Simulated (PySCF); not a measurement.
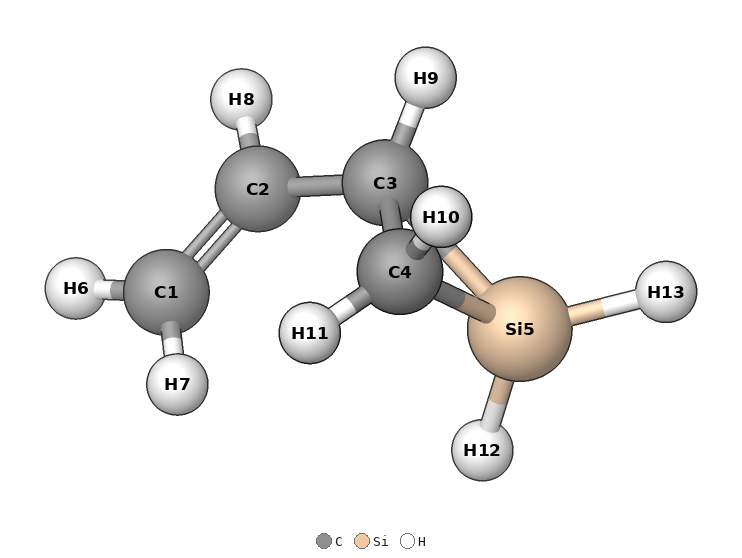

The computed structure is the end point of a GFN2-xTB optimisation. No frequency run is at hand to confirm it as a minimum. Properties computed with B3LYP/pcJ-1 indirect spin-spin coupling, non-relativistic, gas phase (PySCF 2.14.0). Isotopes: 13C, 1H, 29Si.

Give the spin–spin coupling constants of these pairs, with the number of bonds between them: C3/Si5, C4/Si5, Si5/H13, Si5/H12, C2/Si5, Si5/H10, Si5/H9, Si5/H11, C1/Si5, Si5/H8.

```json
{"pair": "C3, Si5", "bonds apart": "1", "J (Hz)": "−17.0"}
{"pair": "C4, Si5", "bonds apart": "1", "J (Hz)": "−22.7"}
{"pair": "Si5, H13", "bonds apart": "1", "J (Hz)": "−269.3"}
{"pair": "Si5, H12", "bonds apart": "1", "J (Hz)": "−293.6"}
{"pair": "C2, Si5", "bonds apart": "2", "J (Hz)": "5.8"}
{"pair": "Si5, H10", "bonds apart": "2", "J (Hz)": "4.0"}
{"pair": "Si5, H9", "bonds apart": "2", "J (Hz)": "4.7"}
{"pair": "Si5, H11", "bonds apart": "2", "J (Hz)": "3.2"}
{"pair": "C1, Si5", "bonds apart": "3", "J (Hz)": "−5.0"}
{"pair": "Si5, H8", "bonds apart": "3", "J (Hz)": "−2.3"}
```

The geometry is semi-empirical. Around Si such bond lengths and angles can be off by a tenth of an ångström or more and by several degrees, and values that hang on the shape move with them.

Timing: the B3LYP/pcJ-1 indirect spin-spin coupling run behind this (13 atoms in its input) took 32 s of wall time on one thread of Arm Neoverse V2, with a peak memory of 0.91 GiB. The host was shared with other jobs, which can slow a run.
